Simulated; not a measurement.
# From PBEsol to G0W0: TeWSe (2H monolayer (Janus)), part 2 of 2

Aim: the quasiparticle gap of TeWSe (2H monolayer (Janus)), starting from PBEsol.

PBEsol, then G0W0 on it, plane waves, PAW. Known limits of the many-body steps: not at the basis limit; coarse mesh for a sheet; no spin-orbit coupling.

So far. Step 2 (Bands along the symmetry lines): The gap is indirect, with the least direct gap 0.000 eV higher. Step 3 (The quasiparticle correction): The gap on the mesh goes from 1.50 eV to 2.09 eV, a correction of +0.59 eV, though a band edge has moved to another state.

**3. The quasiparticle correction (continued)**

Level of this step: G0W0 on PBEsol, plane waves, PAW; PAW set soft_1.

Limits: finite bands, cutoff and mesh; coarse mesh for a sheet; no spin-orbit coupling. v1 is the top filled band, c1 the lowest empty one. Levels before and after the correction, in eV, zero at the valence-band top of each column:

```
           conduction bottom  valence top
Kohn-Sham               1.50         0.00
     G0W0               2.09         0.00
```

```
                        level  occupation  energy (eV)
Kohn-Sham  (0.167 0.167 0) v2           2       -1.285
Kohn-Sham  (0.167 0.167 0) v1           2       -0.472
Kohn-Sham  (0.167 0.167 0) c1           0        1.519
Kohn-Sham  (0.167 0.167 0) c2           0        2.339
Kohn-Sham  (0.333 0.333 0) v2           2       -2.056
Kohn-Sham  (0.333 0.333 0) v1           2        0.000
Kohn-Sham  (0.333 0.333 0) c1           0        1.497
Kohn-Sham  (0.333 0.333 0) c2           0        2.434
     G0W0  (0.167 0.167 0) v2           2       -1.553
     G0W0  (0.167 0.167 0) v1           2       -0.532
     G0W0  (0.167 0.167 0) c1           0        2.087
     G0W0  (0.167 0.167 0) c2           0        2.966
     G0W0  (0.333 0.333 0) v2           2       -2.304
     G0W0  (0.333 0.333 0) v1           2        0.000
     G0W0  (0.333 0.333 0) c1           0        2.157
     G0W0  (0.333 0.333 0) c2           0        3.062
```

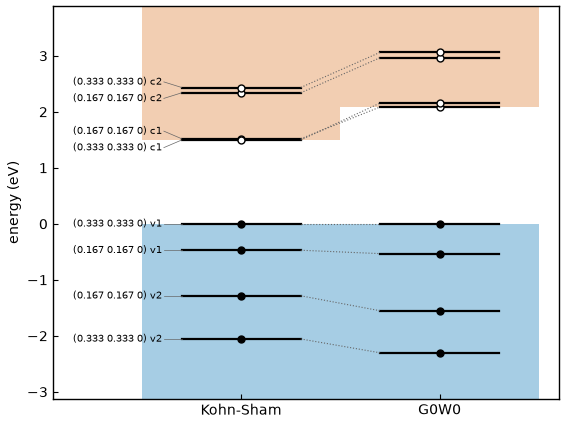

Levels before and after the correction. Shaded: valence and conduction bands. Filled marks are occupied levels, open marks empty ones.

The parts of the quasiparticle energy at the two band edges (eV; QP = start + Σx + Σc − Vxc):

```
 run               edge  start      Σx     Σc     Vxc     Z     QP
G0W0        valence top  -4.99  -17.81   0.26  -17.41  0.72  -5.13
G0W0  conduction bottom  -3.47  -12.87  -3.45  -16.76  0.73  -3.04
```

 Where G0W0 reorders the edges (G0W0), the two states listed lie further apart at the start than the starting gap.

**4. Spin-orbit coupling**

Spin-orbit coupling can split or shift the edges; a non-collinear run measures by how much.

This step: DFT, PBEsol with spin-orbit coupling, plane waves, PAW; PAW set soft_1.

The input, input.yaml:

```yaml
crystal:
  lattice:
    - [3.3814410947, 0.0, 0.0]
    - [-1.6907205473, 2.9284138894, 0.0]
    - [0.0, 0.0, 30.2]
  atoms:
    - { symbol: W, position: [0.3333333333, 0.6666666667, 0.5041438532] }
    - { symbol: Se, position: [0.6666666667, 0.3333333333, 0.5577226774] }
    - { symbol: Te, position: [0.6666666667, 0.3333333333, 0.4422773226] }
  periodic: [true, true, false]
kpoints:
  mp_grid: { grid: [9, 9, 1] }
  band_path:
    path:
      - [0, 0, 0]
      - [0.5, 0, 0]
      - [0.3333333333333, 0.3333333333333, 0]
      - [0, 0, 0]
    npoints: 10
hamiltonian:
  xc: pbesol
  pseudopotentials: { kind: paw_fr, paw: { folder: soft_1 }, xc_functional: pbe }
scf:
  occupations: { method: fixed }
  n_extra_bands: 10
magnetization:
  noncollinear: true
  spin_orbit: true
output:
  eigenvalues: true
```

Run with:

```console
$ dft run input.yaml --threads 4 --pin off --max-ram 17510MiB --backend cpu --events-out ev --progress --plain --runs-dir out
```

Numbers of over 12 decimals in the logs are rounded to 6 here.

The program printed:

```text
[...]
non-collinear run that drives no moment, with spin-orbit: no starting moment large enough to seed its density (crystal.atoms[].spin), no starting occupations that ask for one, no magnetisation constraint and no magnetic field, so the semilocal B_xc is pinned to zero
Crystal: 3 atoms, lattice volume = 299.048 Å³
Basis set: ecut = 420 eV, 5885 PW (Γ)
Bands: 56, of which v1, the nominal top of the filled ones, is band 46 counted from 1 (45 counted from 0)
Symmetry: 6 space group operations + 6 with time reversal
[...]
k-points: 12 of 81 (time reversal used)
Projection manifold: j_resolved (fully-relativistic pseudo-atomic orbitals)
[...]
SCF iter   1: F=—  HF=-22611.666753 eV  |F-HF|=—  |Δ(HF+E_count)|=         —  Δρ=1.52e-2  dr2=2.42e0  dr2_m=0.00e0 (ungated)  ethr=3.10e-3  |M|=0.00e0 ∫|m|=0.00e0 μB  |m|>n=0.0e0 m-floor=0.0e0 τ_xc=0.0e0  β_m=0.30  ⟨swp⟩=8.1  Hψ=3560  notcnv=0  defer=67
[...]
spin=Noncollinear: Resta preconditioning applied to the charge; magnetization (m_x, m_y, m_z) channels mix plain (no charge-response kernel on spin).
SCF iter   2: F=—  HF=-22611.365574 eV  |F-HF|=—  |Δ(HF+E_count)|=   3.01e-1  Δρ=1.16e-2  dr2=8.97e-1  dr2_m=0.00e0 (ungated)  ethr=3.10e-3  |M|=0.00e0 ∫|m|=0.00e0 μB  |m|>n=0.0e0 m-floor=0.0e0 τ_xc=0.0e0  β_m=0.31  ⟨swp⟩=4.8  Hψ=1225  notcnv=0  defer=71
[...]
SCF iter  10: F=-22611.212881 eV  HF=-22611.212881 eV  |F-HF|=1.46e-8  |Δ(HF+E_count)|=   2.80e-7  Δρ=1.95e-6  dr2=1.25e-8  dr2_m=0.00e0 (ungated)  ethr=2.17e-10  |M|=0.00e0 ∫|m|=0.00e0 μB  |m|>n=0.0e0 m-floor=0.0e0 τ_xc=0.0e0  ⟨swp⟩=26.2  Hψ=5070  notcnv=0
SCF 1 converged in 10 iterations: F = -22611.212881 eV  dr2 = 1.25e-8
[...]
SCF converged after 10 iterations
Magnetization: |M| = 0.0000 μB,  M = (+0.0000, +0.0000, +0.0000) μB
Absolute magnetization: 0.0000 μB (∫|m|)
  site 0: m = (+0.0000, +0.0000, +0.0000) μB, |m| = 0.0000 μB  (R = 1.05 Å)
  site 1: m = (+0.0000, +0.0000, +0.0000) μB, |m| = 0.0000 μB  (R = 1.05 Å)
  site 2: m = (+0.0000, +0.0000, +0.0000) μB, |m| = 0.0000 μB  (R = 1.11 Å)
Free energy (F): -22611.212881 eV
[...]
Internal energy: -22611.212881 eV  (E = F + TS)
E sigma→0 (E₀):  -22611.212881 eV
Fermi energy:    -4.749293 eV
[...]
--- Band table (eV; the first three rows and the last of 12) ---
  k-point 0: bands = [... 42 lower, -5.5980, -5.5980, -5.1480, -5.1480, -2.1106 (-2.1105°), -2.1106 (-2.1105°), -1.8644 (-1.8644°), -1.8644 (-1.8644°), ... 6 higher]
  k-point 1: bands = [... 42 lower, -5.8144, -5.8054, -5.2726, -5.1390, -2.4857, -2.3570, -2.1627, -2.0958 (-2.0958°), ... 6 higher]
  k-point 2: bands = [... 42 lower, -6.0979, -5.9851, -5.6275, -5.5509, -3.1938, -3.0679, -2.4673, -2.3823, ... 6 higher]
  k-point 11: bands = [... 42 lower, -7.1025, -7.0268, -5.1927, -4.7493, -3.5380, -3.4897, -2.5226, -2.5122, ... 6 higher]
  ° read free of the cell's end (the report's vacuum.weakly_bound_levels)
```

The job ended after 43 s (4 threads of Arm Neoverse V1, shared host; peak memory 1.6 GiB).

This step gave:

* filled bands: 46
* gap: 1.163 eV
* valence top at: K
* conduction bottom at: k = (0.200, 0.200, 0.000)
* least direct gap: 1.211 eV
* cell height: 30.20 Å
* thickness between outer atoms: 3.486 Å
* ionisation potential (top face): 5.089 eV
* electron affinity (top face): 3.926 eV

The gap stands −0.33 eV against PBEsol.

With spin-orbit coupling the PBEsol gap goes from 1.496 eV to 1.163 eV, a change of −0.334 eV, read at the same corners and edge points and on the mesh. G0W0 puts an edge on another state, which the coupling shifts by another amount, so no sum is formed.

**5. Results**

| Property | Result |
| --- | --- |
| PBEsol gap | 1.50 eV, indirect (only 0 meV under the direct gap) |
| G0W0 gap on the mesh | 2.09 eV, from k = (0.333, 0.333, 0.000) to k = (0.167, 0.167, 0.000) |
| GW settings | 6×6×1 mesh, 579 empty bands, screening to 90 eV, PAW set soft_1 files |
| known limits | not at the basis limit; coarse mesh for a sheet; no spin-orbit coupling |

What this shows: G0W0 changes the gap by +0.59 eV, from 1.50 eV to 2.09 eV on the mesh. The two states that bound the G0W0 gap shift by −0.14 and +0.43 eV on the run's own scale; in a sheet such absolute shifts are far from their band limit. G0W0 reorders the edges: its gap runs from (0.333, 0.333, 0.000) to (0.167, 0.167, 0.000), states that lie 1.52 eV apart in PBEsol. Like for like they move by +0.57 eV; the correction varies over the zone, so a rigid shift is only rough here. Z is 0.72 and 0.73 at the edges, as usual for well-defined quasiparticles. The GW step took 8.9 min, about 101 times the 5.3 s of the PBEsol step. The run is at finite bands, cutoff and mesh; with a second rung (292 bands and 54 eV gave 2.07 eV, 602 bands and 90 eV 2.09 eV), a line in one over the bands estimates the limit at 2.10 eV on this mesh. The mesh in the plane is coarse for a sheet; gap and any exciton binding can still move on denser ones. The many-body steps are scalar-relativistic: spin-orbit coupling is not in them.

[Paths, hosts, dates, memory and timing lines, banners, echoed tables and standing remarks are left out of the program output.]

[Logs are printed without paths, hosts, clocks, repeated set-up lines and the standing remarks that a program may print on its own settings, such as how far it seeks lower states.]

[Runs of the session that timed out or met a known fault of the program may be left out.]

[Cells called generated may have been cut or substituted from an entry of the Crystallography Open Database or the Materials Project.]

[Hosts, paths, dates, database ids (printed as entryN), source tags and the programs' standing remarks are cut or masked in the printed files.]
